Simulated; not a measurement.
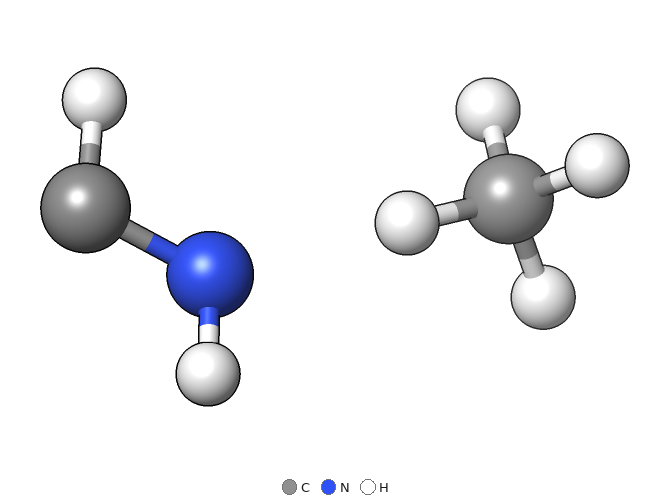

Ball-and-stick drawing of a structure. Every bond is drawn as one stick, whatever its order.

The species has charge −1 and is a spin singlet. The geometry was computed by an optimisation with PBE-D4/def2-SVPD. No frequency run is at hand to confirm it as a minimum.

What does the picture show?

Formula C2H6N(-). Judged by distances it falls into 2 fragments: CH2N, CH4. Coordination: 1 C bent; 1 N bent; 1 C tetrahedral.

Timing: the calculation behind this (9 atoms in its input) needed 33 s on 2 threads of Arm Neoverse V2. The host was shared with other jobs. The program was a development build.
